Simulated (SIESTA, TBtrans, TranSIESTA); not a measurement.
# Green-function transport: Ag(111) with the stacking steps - + + -, part 4 of 4

Which level of theory is enough for the transmission of Ag(111) with the stacking steps - + + -? The current runs along the third cell vector; the first and last atoms are layers of the leads.

SIESTA 5.4.2, TranSIESTA 5.4.2 and TBtrans 5.4.2; PBE, numerical atomic orbitals (DZP), PseudoDojo norm-conserving files converted to PSML; other levels are named step by step (the session's first sound run).

So far, transmission at the Fermi level: step 4 (T(E) at 0 V, case PBE, DZP) 0.793; step 6 (T(E) at 0 V, case basis TZP) 0.794; step 8 (T(E) at 0 V, case periodic cell) 0.794; step 10 (T(E) at 0 V, case basis SZP) 0.813; step 12 (transmission at zero bias, case two zetas on s and p semicore shells) 0.791.

## 15. The junction at zero bias, case energy shift 0.1 Ry

This step: PBE, numerical atomic orbitals (DZP), PseudoDojo norm-conserving files converted to PSML; open system by non-equilibrium Green functions (TranSIESTA 5.4.2).

System of this step: Ag(111) with the stacking steps - + + -. The cell holds 16 atoms: 16 Ag. Cell: a = 2.934 Å, b = 2.934 Å, c = 38.336 Å, α = 90.0°, β = 90.0°, γ = 60.0°. Regions: left electrode layer, 3 atoms (3 Ag); scattering region, 10 atoms (10 Ag); right electrode layer, 3 atoms (3 Ag). The structure's axis is c.

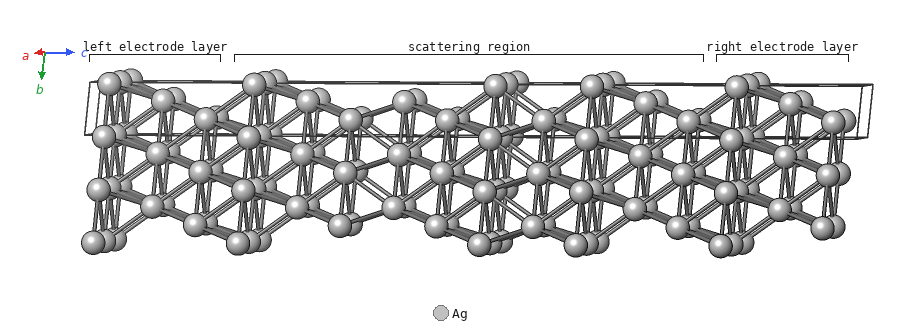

The cell of this step (silver light grey). 2×3×1 cells are drawn. Some periodic images of atoms are drawn too.

Changed here: energy shift 0.1 Ry. The electrode was run again at this level first.

DEV.fdf reads:

```
SystemLabel DEV
NumberOfAtoms 16
NumberOfSpecies 1
%block ChemicalSpeciesLabel
  1 47 Ag
%endblock ChemicalSpeciesLabel
LatticeConstant 1.0 Ang
%block LatticeVectors
  2.934493 0.000000 0.000000
  1.467247 2.541346 0.000000
  0.000000 0.000000 38.336058
%endblock LatticeVectors
AtomicCoordinatesFormat Ang
%block AtomicCoordinatesAndAtomicSpecies
  0.000000 0.000000 1.198002 1
  1.467247 0.847115 3.594005 1
  2.934493 1.694230 5.990009 1
  0.000000 0.000000 8.386013 1
  1.467247 0.847115 10.782016 1
  2.934493 1.694230 13.178020 1
  1.467247 0.847115 15.574024 1
  2.934493 1.694230 17.970027 1
  0.000000 0.000000 20.366031 1
  2.934493 1.694230 22.762034 1
  0.000000 0.000000 25.158038 1
  1.467247 0.847115 27.554042 1
  2.934493 1.694230 29.950045 1
  0.000000 0.000000 32.346049 1
  1.467247 0.847115 34.742052 1
  2.934493 1.694230 37.138056 1
%endblock AtomicCoordinatesAndAtomicSpecies
XC.Functional GGA
XC.Authors PBE
PAO.BasisSize DZP
PAO.EnergyShift 0.1 Ry
PAO.SplitNorm 0.15
Mesh.Cutoff 300 Ry
ElectronicTemperature 300 K
Spin non-polarized
MaxSCFIterations 60
SCF.MustConverge true
SCF.DM.Tolerance 0.002
SCF.H.Tolerance 0.03 eV
TS.SCF.DM.Tolerance 0.0001
TS.SCF.H.Tolerance 2.205e-04 Ry
SCF.Mixer.Method Pulay
SCF.Mixer.Weight 0.05
SCF.Mixer.History 10
WriteMullikenPop 1
%block kgrid.MonkhorstPack
  10 0 0 0.0
  0 10 0 0.0
  0 0 2 0.0
%endblock kgrid.MonkhorstPack
%block TS.Elecs
  Left
  Right
%endblock TS.Elecs
%block TS.Elec.Left
  HS ELEC.TSHS
  DM-init bulk
  chemical-potential Left
  semi-inf-direction -A3
  electrode-position 1
  bulk true
  Eta 0.0001 eV
  Out-of-core true
  tbt.Out-of-core false
%endblock TS.Elec.Left
%block TS.Elec.Right
  HS ELEC.TSHS
  DM-init bulk
  chemical-potential Right
  semi-inf-direction +A3
  electrode-position end -1
  bulk true
  Eta 0.0001 eV
  Out-of-core true
  tbt.Out-of-core false
%endblock TS.Elec.Right
%block TS.ChemPots
  Left
  Right
%endblock TS.ChemPots
%block TS.ChemPot.Left
  mu V/2
  contour.eq
    begin
      C-Left
      T-Left
    end
%endblock TS.ChemPot.Left
%block TS.Contour.C-Left
  part circle
  from -110.0 eV + V/2 to -10 kT + V/2
  points 40
  method g-legendre
%endblock TS.Contour.C-Left
%block TS.Contour.T-Left
  part tail
  from prev to inf
  points 10
  method g-fermi
%endblock TS.Contour.T-Left
%block TS.ChemPot.Right
  mu -V/2
  contour.eq
    begin
      C-Right
      T-Right
    end
%endblock TS.ChemPot.Right
%block TS.Contour.C-Right
  part circle
  from -110.0 eV - V/2 to -10 kT - V/2
  points 40
  method g-legendre
%endblock TS.Contour.C-Right
%block TS.Contour.T-Right
  part tail
  from prev to inf
  points 10
  method g-fermi
%endblock TS.Contour.T-Right
TS.Elecs.Neglect.Principal true
TS.Contours.Eq.Pole 2.5 eV
%block TS.Contours.nEq
  neq
%endblock TS.Contours.nEq
%block TS.Contour.nEq.neq
  part line
  from -|V|/2 - 5 kT to |V|/2 + 5 kT
  delta 0.02 eV
  method mid-rule
%endblock TS.Contour.nEq.neq
Diag.ParallelOverK true
SaveElectrostaticPotential true
DM.UseSaveDM true
SolutionMethod transiesta
TS.Voltage 0 eV
TS.SCF.dQ.Converge false
TS.Contours.nEq.Eta 0.005 eV
```

Launch:

```
$ OMP_NUM_THREADS=1 mpirun -n 4 siesta DEV.fdf > dzp.v0.scf0.out
```

Output:

```text
[set-up: chosen lines alone; mixer, timer, moment and ruler lines and repeats of a warning are left out throughout]
                           *  WELCOME TO SIESTA  *
reinit: Reading from file DEV.fdf
reinit: System Label: DEV
Semicore shell(s) with  8 electrons included in the valence for Ag
# WARNING: This information might be incomplete!
siesta: System type = bulk
initatomlists: Number of atoms, orbitals, and projectors:     16   304   288
redata: Spin configuration                          = none
redata: Mesh Cutoff                                 =   300.0000 Ry
redata: Max. number of SCF Iter                     =       60
Total number of electrons:   304.000000
siesta: k-grid: Number of k-points = 116
Electrode: Left has very few k-points in the semi-infinite direction, at least 20 is recommended.
ts: Voltage                                         =    0.0000 Volts
ts: Electronic temperature                          =  300.000000 K
ts: Solution method                                 =    BTD
ts:           >> Electrodes <<
ts: >> Left
ts:   Semi-infinite direction for electrode         = negative wrt. E3
ts:   Chemical shift                                =    0.000000 eV
ts:   Electronic temperature                        =  300.000000 K
ts:   Bulk H, S in electrode region                 =    T
ts: >> Right
ts:   Semi-infinite direction for electrode         = positive wrt. E3
ts:   Chemical shift                                =    0.000000 eV
ts:   Electronic temperature                        =  300.000000 K
ts:   Bulk H, S in electrode region                 =    T
ts:            >> Residual contour <<
ts:    Number of poles                              =   16
ts:          >> Equilibrium contour <<
 Left principal cell is perfect!
 Right principal cell is perfect!
Attempting to read DM, EDM from TSDE file... Failed...
Attempting to read DM from file... Failed...
transiesta: Initialization run using siesta
InitMesh: MESH = 30 x 30 x 400 = 360000
InitMesh: Mesh cutoff (required, used) =   300.000   300.890 Ry
[...]
iscf     Eharris(eV)        E_KS(eV)     FreeEng(eV)     dDmax    Ef(eV) dHmax(eV)
   scf:    1   -65775.288335   -66714.737741   -66714.768171  1.560813 10.962803 43.901193
   scf:    2   -66822.748168   -66789.939152   -66789.971929  0.231130  9.721437150.360503
   scf:    3   -62935.446189   -65372.157933   -65372.233015  0.429754 11.112038771.895530
   scf:    4   -64513.796349   -65009.402221   -65009.463416  0.545492  8.780247877.185130
   scf:    5   -67472.684527   -67194.828042   -67194.842487  0.922321  0.360946 24.556769
   scf:    6   -67200.920503   -67198.070055   -67198.086581  0.020548  0.547091 22.461318
   scf:    7   -67206.484364   -67202.987070   -67203.003816  0.034692  0.394698 27.310966
   scf:    8   -67210.159802   -67206.986110   -67207.002736  0.021081  0.506779 19.967895
   scf:    9   -67209.818286   -67208.539854   -67208.556469  0.006095  0.539406 16.793912
   scf:   10   -67210.285579   -67209.539928   -67209.556448  0.005100  0.562103 13.324253
   scf:   11   -67209.451398   -67209.532253   -67209.549222  0.004125  0.528518 11.067720
   scf:   12   -67210.259090   -67209.933850   -67209.950697  0.004085  0.533864  8.887499
   scf:   13   -67209.587811   -67210.248904   -67210.266454  0.022997  0.442382  2.455450
   scf:   14   -67210.277306   -67210.365689   -67210.382706  0.012943  0.496312  2.525523
   scf:   15   -67210.359401   -67210.378976   -67210.396250  0.006704  0.463180  1.542237
   scf:   16   -67210.329621   -67210.396079   -67210.414164  0.015547  0.372679  3.069769
   scf:   17   -67210.416339   -67210.407345   -67210.425393  0.001425  0.382607  2.362509
   scf:   18   -67210.429468   -67210.419086   -67210.437359  0.002228  0.369753  1.773871
   scf:   19   -67210.425210   -67210.431998   -67210.450550  0.004340  0.342400  0.631044
   scf:   20   -67210.433279   -67210.433402   -67210.451955  0.000690  0.338490  0.213752
   scf:   21   -67210.432578   -67210.433197   -67210.451757  0.000725  0.330928  0.267599
   scf:   22   -67210.433874   -67210.433673   -67210.452240  0.000378  0.331016  0.128040
   scf:   23   -67210.433567   -67210.433726   -67210.452355  0.001566  0.318948  0.120908
   scf:   24   -67210.433822   -67210.433783   -67210.452404  0.000234  0.318930  0.043204
[... further lines left out ...]
ts-q:   188.744    56.615     0.382    56.615     0.383 -0.876E+00
ts-scf:    2   -75771.094121   -75810.188141   -75810.188141  0.023326  0.314722 51.721624
ts-q:   189.638    56.615     0.385    56.615     0.385  0.233E-01
ts-scf:    3   -75813.177838   -75814.825962   -75814.825962  0.022873  0.314722  2.310990
ts-q:   189.632    56.615     0.385    56.615     0.385  0.174E-01
ts-scf:    4   -75814.855333   -75814.851217   -75814.851217  0.000526  0.314722  1.530114
ts-q:   189.630    56.615     0.385    56.615     0.385  0.149E-01
ts-scf:    5   -75814.869664   -75814.864490   -75814.864490  0.000290  0.314722  0.891536
ts-q:   189.618    56.615     0.385    56.615     0.385  0.320E-02
ts-scf:    6   -75814.905014   -75814.900375   -75814.900375  0.000323  0.314722  0.145738
ts-q:   189.615    56.615     0.385    56.615     0.385 -0.207E-04
ts-scf:    7   -75814.910150   -75814.909545   -75814.909545  0.000090  0.314722  0.062658
ts-q:   189.614    56.615     0.385    56.615     0.385 -0.104E-02
ts-scf:    8   -75814.911750   -75814.912008   -75814.912008  0.000089  0.314722  0.122540
ts-q:   189.617    56.615     0.385    56.615     0.385  0.173E-02
ts-scf:    9   -75814.902078   -75814.903543   -75814.903543  0.000063  0.314722  0.075714
ts-q:   189.615    56.615     0.385    56.615     0.385 -0.644E-04
ts-scf:   10   -75814.908794   -75814.908535   -75814.908535  0.000067  0.314722  0.045998
ts-q:   189.616    56.615     0.385    56.615     0.385  0.586E-03
ts-scf:   11   -75814.906121   -75814.906486   -75814.906486  0.000024  0.314722  0.003032
ts-q:   189.617    56.615     0.385    56.615     0.385  0.160E-02
ts-scf:   12   -75814.903113   -75814.903505   -75814.903505  0.000023  0.314722  0.069804
ts-q:   189.616    56.615     0.385    56.615     0.385  0.575E-03
ts-scf:   13   -75814.906780   -75814.906480   -75814.906480  0.000041  0.314722  0.001820
SCF Convergence by DM+H criterion
max |DM_out - DM_in|         :     0.0000408258
max |H_out - H_in|      (eV) :     0.0018197472
     Q(TS) - Q(dev)          :     0.0005745482
SCF cycle converged after 13 iterations
[...]
siesta: E_KS(eV) =           -67210.4413
[...]
Max    1.804343    constrained
[...]
Max    0.128892    constrained
[...]
transiesta: Charge distribution, target =    304.00000
Total charge                  [Q]  :    304.00057
Device                        [D]  :    189.61599
Left                          [E1] :    56.61500
Left                 / device [C1] :     0.38490
Right                         [E2] :    56.61500
Right                / device [C2] :     0.38468
Other                         [O]  :      0.38500
Excess charge                [dQ]  :  5.74548E-04
[...]
siesta: Final energy (eV):
siesta:  Band Struct. =   -8352.111054
siesta:       Kinetic =   23905.358219
siesta:       Hartree =   15813.889520
siesta:         Edftu =       0.000000
siesta:       Eso     =       0.000000
siesta:    Ext. field =       0.000000
siesta:         Exch. =   -9626.010400
siesta:         Corr. =    -552.030633
siesta:     Bulk bias =       0.000000
siesta:   Exch.-corr. =  -10178.041033
siesta:  Ion-electron =  -55321.621475
siesta:       Ion-ion =  -41430.026518
siesta:       Ekinion =       0.000000
siesta: D3 dispersion =       0.000000
siesta:         Total =  -67210.441287
ts:         E-dN  =       0.000000
ts:     Band Stru =   -5223.650834
ts:       Kinetic =   14940.824253
ts:      Ion-elec =  -54961.552702
ts:         Total =  -75814.906480
siesta:         Fermi =       0.314722
siesta: Atomic forces (eV/Ang):
siesta:      1   -0.000000   -0.000000   -0.002404
siesta:      2   -0.000003    0.000002   -0.003073
siesta:      3   -0.000002    0.000002   -1.799956
siesta:      4    0.000002    0.000001   -0.002021
siesta:      5   -0.000006   -0.000000   -0.106896
siesta:      6   -0.000062   -0.000033   -0.120578
siesta:      7    0.000061    0.000039    0.128892
siesta:      8    0.000002    0.000004   -0.000056
siesta:      9   -0.000063   -0.000037   -0.128825
siesta:     10    0.000067    0.000043    0.120572
siesta:     11    0.000004    0.000002    0.106636
siesta:     12   -0.000004    0.000001   -0.007070
siesta:     13    0.000003    0.000005    0.008577
siesta:     14    0.000003    0.000002    1.804343
siesta:     15   -0.000002    0.000002    0.001266
siesta:     16    0.000002    0.000005    0.000607
siesta: ----------------------------------------
siesta:    Tot    0.000002    0.000038    0.000013
[...]
WARNING: BASIS_ENTHALPY and BASIS_HARRIS_ENTHALPY files are deprecated. They will be removed in future releases.
[...]
Mulliken Atomic Populations:
Atom #   charge [q] valence [e]  Species
     1     0.000013   18.999987  Ag
     2    -0.000025   19.000025  Ag
     3     0.000061   18.999939  Ag
     4    -0.000160   19.000160  Ag
     5     0.000734   18.999266  Ag
     6    -0.000625   19.000625  Ag
     7    -0.001240   19.001240  Ag
     8     0.001909   18.998091  Ag
     9    -0.001256   19.001256  Ag
    10    -0.000619   19.000619  Ag
    11     0.000754   18.999246  Ag
    12    -0.000254   19.000254  Ag
    13    -0.000024   19.000024  Ag
    14     0.000171   18.999829  Ag
    15    -0.000025   19.000025  Ag
    16     0.000013   18.999987  Ag
--------------------
 Total    -0.000575
[...]
Job completed
Job completed
```

Run time: 1.9 min. Hardware: 4 MPI ranks of Arm Neoverse V2, shared host; peak memory 0.71 GiB.

The run finished; it serves as a test, and its numbers are not taken as the result.

Side by side:

| quantity | this run | sound run | difference |
| --- | --- | --- | --- |
| excess charge of the open region (e) | 5.750e-4 | -0.00287 | 0.00345 |

## 16. T(E) at 0 V, case energy shift 0.1 Ry

This step: PBE, numerical atomic orbitals (DZP), PseudoDojo norm-conserving files converted to PSML; open system by non-equilibrium Green functions (TBtrans 5.4.2).

TBT.fdf reads:

```
TS.Voltage 0 eV
%block TBT.k
  18 0 0 0.0
  0 18 0 0.0
  0 0 1 0.0
%endblock TBT.k
%block TBT.Contour.line
  from -1.02 eV to 1.02 eV
  delta 0.04 eV
  method mid-rule
%endblock TBT.Contour.line
TBT.T.Bulk true
TBT.DOS.Gf true
TBT.T.Eig 0
TBT.Elecs.Eta 0.0001 eV
%include DEV.fdf
```

Launch:

```
$ OMP_NUM_THREADS=1 mpirun -n 4 tbtrans TBT.fdf > dzp.v0.tbt0.out
```

Output:

```text
[set-up: chosen lines alone; mixer, timer, moment and ruler lines and repeats of a warning are left out throughout]
                           *  WELCOME TO TBtrans  *
reinit: Reading from file TBT.fdf
reinit: System Label: DEV
tbt: Number of transport k-points = 164
tbt: Electronic temperature (reference)             =  300.0000 K
tbt: No applied bias
tbt:           >> Electrodes <<
tbt: >> Left
tbt:   Chemical shift                               =    0.000000 eV
tbt:   Electronic temperature                       =  300.000000 K
tbt:   Electrode self-energy imaginary Eta          =  0.1000E-03 eV
tbt: >> Right
tbt:   Chemical shift                               =    0.000000 eV
tbt:   Electronic temperature                       =  300.000000 K
tbt:   Electrode self-energy imaginary Eta          =  0.1000E-03 eV
ts:              >> TBtrans contour <<
 Left principal cell is perfect!
 Right principal cell is perfect!
Region (10): [A]-device
  [ 4 -- 13 ]
  [ 1 -- 3 ]
  [ 4 -- 5 ]
  [ 14 -- 16 ]
  [ 12 -- 13 ]
Region (6): [TRI] device region
tbt: [memory] sum of electrode and sparse: 1.820 MB
tbt: Estimated file size of DEV.TBT.nc: 9.804 MB
[...]
Currents (ensure entire Fermi function window):
Left -> Right, V [V] / I [A]:  0.00000     V /  0.00000     A
Left -> Right, V [V] / P [W]:  0.00000     V /  0.00000     W
```

Run time: 42 s. Hardware: 4 MPI ranks; peak memory 0.21 GiB.

The run finished; it serves as a test, and its numbers are not taken as the result.

Side by side:

| quantity | this run | sound run | difference |
| --- | --- | --- | --- |
| transmission at the Fermi level | 0.72044 | 0.79257 | -0.0721 |
| open channels of the lead | 0.80525 | 0.80534 | -9.0e-5 |
| conductance (G₀) | 0.72338 | 0.79754 | -0.0742 |
| conductance per area (S/m²) | 7.516e14 | 8.286e14 | -7.7e13 |

The two runs differ clearly in the conductance per area: 7.5e14 S/m² against 8.3e14 S/m².

## 17. What came out

| Item | Value |
| --- | --- |
| conductance, PBE, DZP | 0.798 G₀ |
| conductance, basis TZP | 0.798 G₀ |
| conductance, periodic cell | 0.797 G₀ |
| conductance, basis SZP | 0.805 G₀ |
| conductance, two zetas on s and p semicore shells | 0.793 G₀ |

The conductance is 0.798 G0 by PBE, DZP and spans 0.793 (two zetas on s and p semicore shells) to 0.805 G0 (basis SZP) over the 5 levels of the ladder counted here; side tests aren't counted. So the choice moves it by 1.6 %; the share of each level's own lead channels that is reflected runs from 1.6 to 1.8 %. In the case PBE, DZP the junction passes 98 % of what the lead's channels allow, close to ballistic. Among rungs that give a conductance the cost spans 4.5 to 23 core-minutes on shared hosts, where costs within about 30 % count as alike and the number of cycles enters too; among the ladder's rungs the cheapest within 10 % of the conductance by PBE, DZP is basis SZP, a match at the Fermi level that need not hold over the whole curve. The geometry stands as built, unrelaxed. The transverse mesh and the energy step were not refined, so the conductance is not shown to be converged. TranSIESTA warns that the electrodes have fewer than the 20 k-points along the current that it recommends. Of the session's 19 records, 4 are not shown: repeated electrode runs and relaxations, cycles of the same form as earlier ones, some side tests of settings, or summaries that rest on unsound runs.

[Logs are printed without paths, hosts, clocks, repeated set-up lines and the standing remarks that a program may print on its own settings, such as how far it seeks lower states.]

[Hosts, paths, dates, database ids (printed as entryN), source tags and the programs' standing remarks are cut or masked in the printed files.]

[The hand estimate by Mott's formula is printed only where it lies within 25 % of the full integral.]
